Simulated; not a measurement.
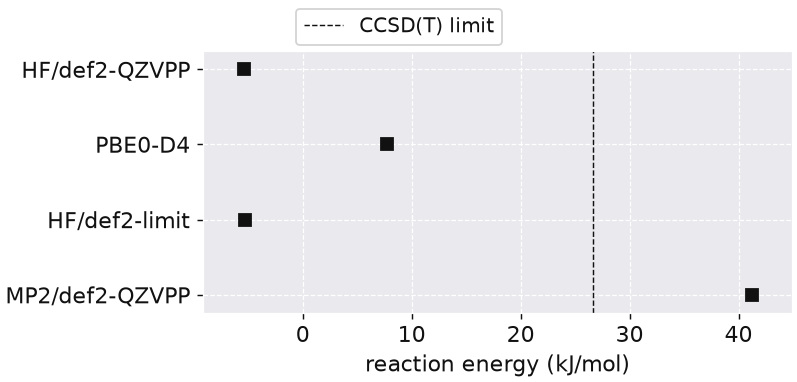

Electronic reaction energy of C₆H₅I (Ic1ccccc1) + H₂O (O) → C₆H₆O (Oc1ccccc1) + HI (I) (SMILES in brackets) at several levels (functionals in def2-TZVPP unless a basis is named), isolated molecules at PBE0-D4 triple-zeta geometries, minima by their frequencies, no zero-point or thermal terms. The line is frozen-core CCSD(T) at the basis limit (MP2 extrapolated from triple and quadruple zeta, plus CCSD(T) less MP2 in a smaller set). The distance of MP2/def2-QZVPP to the limit includes basis error. Core potentials past Kr. The limit lies 7.2 kJ/mol from CCSD(T)/def2-TZVPP, so the line itself is uncertain by a part of that.

### What do zero-point energy and temperature add?

Zero-point change −3.9 kJ/mol; at 298.15 K and 1 bar the CCSD(T) limit plus thermal terms gives an enthalpy of reaction of 20.5 and a free energy of 21.6 kJ/mol (harmonic PBE0-D4 modes, ideal gas).

### Give the values.

| level | kJ/mol | less CCSD(T) limit |
| --- | --- | --- |
| HF/def2-QZVPP | −5.4 | −32.0 |
| PBE0-D4 | 7.7 | −18.9 |
| HF/def2-limit | −5.3 | −31.9 |
| MP2/def2-QZVPP | 41.2 | 14.6 |
| CCSD(T) limit | 26.6 | 0.0 |

Known limits of this run: outer-core shells are correlated without core-valence functions, which makes the correlated values less sure; spin-orbit coupling is left out, and with I it can shift these values.
